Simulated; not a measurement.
CH₂FNOSi

```xyz
7

F     0.4031   -1.8801    1.4483
C     0.1340   -0.9279    0.6034
N    -0.5788   -1.0031   -0.4497
Si   -0.1505    0.6941   -0.5704
O     0.6835    0.2692    0.8956
H    -1.2142    1.6886   -0.3315
H     0.7840    1.0911   -1.6413
```

Geometry: PBE0-D4/def2-TZVP.

All numbers below come from an electronic-structure code, RKS PBE0-D4/def2-TZVPP.

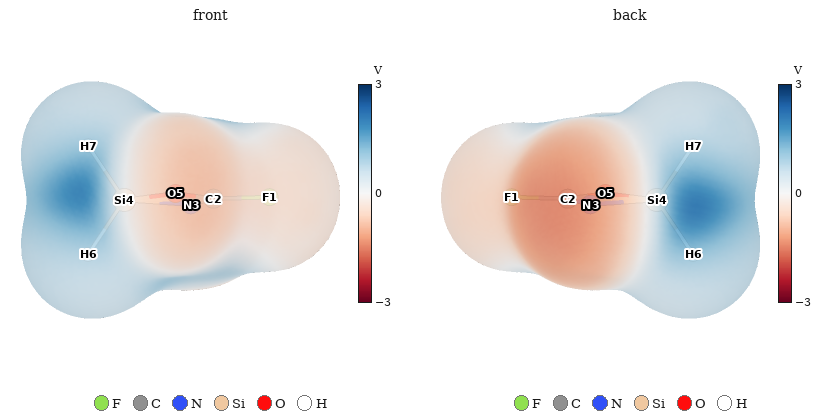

Figure 1. The electrostatic potential painted on the density surface at 0.001 e/bohr³, seen from the front and from behind; red is negative and blue positive.

Question: Which sites attract a positive test charge, and which a negative one?

Answer: A positive charge is drawn to the negative regions and a negative charge to the positive ones. The most negative region (about −1.5 V) lies over N3, the most positive (about +2.0 V) over Si4. N3 is a likely acceptor of a hydrogen bond.

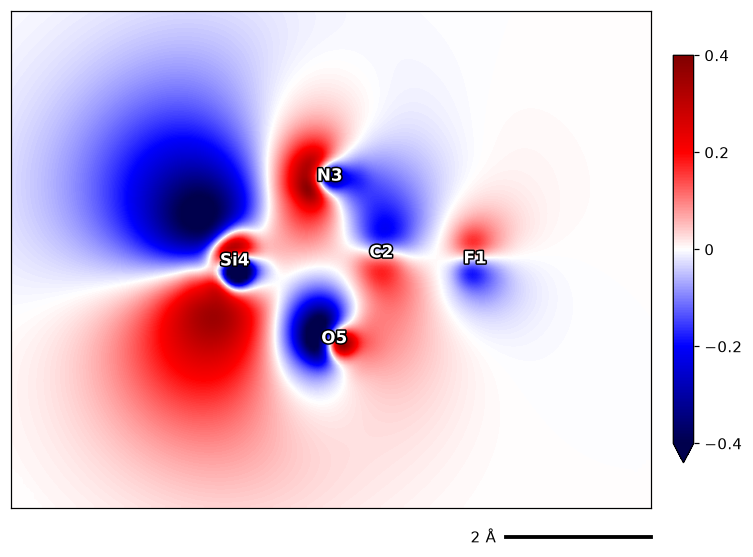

Figure 2. The LUMO on the plane of atoms Si4, C2 and O5 (values in Å⁻³ᐟ²; the overall sign is arbitrary).

Question: Where does this orbital lie, and at what energy?

Answer: Its weight (Hirshfeld) is mainly on Si4 (about 70 %), H6 (about 10 %), H7 (about 10 %) and O5 (about 5 %). Its energy is −0.80 eV.

Timing: a run of the PBE0-D4/def2-TZVPP single point behind this (7 atoms in its input) took 2.5 s of wall time on 2 threads of Arm Neoverse V2. The command was `dft run in.yaml --threads 2 --pin off --events-out ev --progress --plain --max-ram 4352MiB`. The host was shared with other jobs. The program was a development build.
